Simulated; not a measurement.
# CH5BO2 (SMILES COBO) at RPA@PBE0/cc-pVDZ

What is the vertical ionisation energy of CH5BO2 at RPA@PBE0/cc-pVDZ? 

Program for the calculation: unnamed code.

83 further runs of the same task are left out: 83 set aside as unsound or not needed. Runs told in other sessions of the task aren't counted.

### Step 1. The structure to begin with

CH5BO2: 9 atoms, total charge 0, spin state singlet. SMILES: `COBO`. Geometry: relaxed at PBE0-D4/def2-TZVP. This is one conformer, not always the lowest.

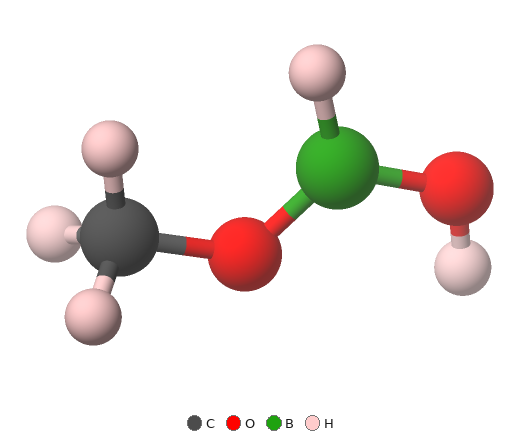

Viewed from a chosen angle; carbon dark grey, oxygen red, boron green, hydrogen pink.

### Step 2. The energy at RPA@PBE0/cc-pVDZ

molecule.yaml reads:

```yaml
crystal:
  periodic: [false, false, false]
  atoms:
    - {symbol: C, position_ang: [0.281800, 0.801900, -1.057400]}
    - {symbol: O, position_ang: [-0.113500, 0.454800, 0.251000]}
    - {symbol: B, position_ang: [-0.134900, -0.834100, 0.671600]}
    - {symbol: O, position_ang: [-0.524600, -1.118500, 1.938500]}
    - {symbol: H, position_ang: [0.568100, -0.079800, -1.637600]}
    - {symbol: H, position_ang: [1.131400, 1.486400, -1.006200]}
    - {symbol: H, position_ang: [-0.544800, 1.307500, -1.561700]}
    - {symbol: H, position_ang: [0.183900, -1.738400, -0.047600]}
    - {symbol: H, position_ang: [-0.758900, -0.326300, 2.432200]}
basis:
  gaussian: {orbitals: cc-pVDZ}
hamiltonian: {xc: {name: PBE0}}
correlation: {method: rpa, frozen_orbitals: {B: 1, C: 1, H: 0, O: 1}}
accuracy: high
```

On the command line:

```bash
$ dft run molecule.yaml --threads 1 --pin off --max-ram 2610MiB --events-out events.jsonl --progress --plain --runs-dir runs
```

Standard output:

```text
Warning: RAYON_NUM_THREADS=1 ignored (pool sized by the plan → 1); use --threads N
Functional definition: PBE0
  name "PBE0"
  parameter a = 0.25
  parameter kappa = 0.804
  parameter beta = 0.06672455060314922
  exchange = (1 - a)*pbe_x(kappa = kappa, mu = beta*pi^2/3) + a*exact_x
  correlation = pbe_c(beta = beta)
1902 factors; integrals over basis functions are off by at most 5.7e-9 eV
mean field evaluation 1: about -5879.7760 eV, gradient 5.2e1 eV
mean field evaluation 2: about -5879.7722 eV, gradient 5.2e1 eV
mean field evaluation 4: about -5884.7120 eV, gradient 6.3e0 eV
mean field evaluation 8: about -5884.7941 eV, gradient 4.0e-1 eV
mean field evaluation 16: about -5884.7945 eV, gradient 2.7e-6 eV
mean field -5884.79446342 eV, -216.2622076739 hartree, gradient 5.9e-8 eV, S^2 0.000000; 0 other end points of the search recorded, 0 dependent functions left out
4 core orbitals not correlated: weight in the atoms' cores, before any rotation towards them, 1.000 or more for the frozen orbitals, at most 0.000 for the correlated occupied ones
reference -5857.98787657 eV, -215.2770837773 hartree; 12, 12 occupied and 65, 65 virtual orbitals, 1902 factors
Total energy: -5881.43339308 eV, -216.1386906170 hartree
```

Run time: 9.3 s. Hardware: 1 thread of Arm Neoverse V1, shared host; peak memory 0.27 GiB.

### Step 3. The doublet cation, same level

run.yaml reads:

```yaml
crystal:
  periodic: [false, false, false]
  atoms:
    - {symbol: C, position_ang: [0.281800, 0.801900, -1.057400]}
    - {symbol: O, position_ang: [-0.113500, 0.454800, 0.251000]}
    - {symbol: B, position_ang: [-0.134900, -0.834100, 0.671600]}
    - {symbol: O, position_ang: [-0.524600, -1.118500, 1.938500]}
    - {symbol: H, position_ang: [0.568100, -0.079800, -1.637600]}
    - {symbol: H, position_ang: [1.131400, 1.486400, -1.006200]}
    - {symbol: H, position_ang: [-0.544800, 1.307500, -1.561700]}
    - {symbol: H, position_ang: [0.183900, -1.738400, -0.047600]}
    - {symbol: H, position_ang: [-0.758900, -0.326300, 2.432200]}
basis:
  gaussian: {orbitals: cc-pVDZ}
total_charge: 1
magnetization: {spin_polarized: true, initial_magnetization: 1}
hamiltonian: {xc: {name: PBE0}}
correlation: {method: rpa, frozen_orbitals: {B: 1, C: 1, H: 0, O: 1}}
accuracy: high
```

On the command line:

```bash
$ dft run run.yaml --threads 1 --pin off --max-ram 2610MiB --events-out events.jsonl --progress --plain --runs-dir runs
```

Standard output:

```text
Warning: RAYON_NUM_THREADS=1 ignored (pool sized by the plan → 1); use --threads N
Functional definition: PBE0
  name "PBE0"
  parameter a = 0.25
  parameter kappa = 0.804
  parameter beta = 0.06672455060314922
  exchange = (1 - a)*pbe_x(kappa = kappa, mu = beta*pi^2/3) + a*exact_x
  correlation = pbe_c(beta = beta)
1901 factors; integrals over basis functions are off by at most 5.7e-9 eV
mean field evaluation 1: about -5860.5278 eV, gradient 5.7e1 eV
mean field evaluation 2: about -5860.7737 eV, gradient 5.7e1 eV
mean field evaluation 4: about -5872.8142 eV, gradient 1.3e1 eV
mean field evaluation 8: about -5873.9381 eV, gradient 8.4e-1 eV
mean field evaluation 16: about -5873.9913 eV, gradient 8.8e-2 eV
mean field evaluation 32: about -5873.9924 eV, gradient 2.9e-5 eV
mean field evaluation 64: about -5856.6342 eV, gradient 4.1e1 eV
mean field -5873.99238814 eV, -215.8652387292 hartree, gradient 9.6e-8 eV, S^2 0.766500; 4 other end points of the search recorded, 0 dependent functions left out
4 core orbitals not correlated: weight in the atoms' cores, before any rotation towards them, 1.000 or more for the frozen orbitals, at most 0.000 for the correlated occupied ones
reference -5847.21279980 eV, -214.8811070095 hartree; 12, 11 occupied and 65, 66 virtual orbitals, 1901 factors
Total energy: -5870.56003058 eV, -215.7391019153 hartree
```

It took 28 s on 1 thread of Arm Neoverse V1, shared host; peak memory 0.43 GiB.

### Step 4. What came out

Level: RPA@PBE0/cc-pVDZ, 4 core orbitals frozen.

| quantity | value |
| --- | --- |
| singlet CH5BO2: total energy | -216.13869 Eh |
| singlet CH5BO2: RPA correlation energy (valence) | -861.6 mEh |
| doublet cation: total energy | -215.73910 Eh |
| doublet cation: RPA correlation energy (valence) | -858.0 mEh |
| doublet cation: ⟨S²⟩ of the reference determinant | 0.767 |
| vertical ionisation energy (to the doublet cation) | 10.873 eV |

In words: Removing an electron at fixed nuclei costs 10.87 eV (1049 kJ/mol).
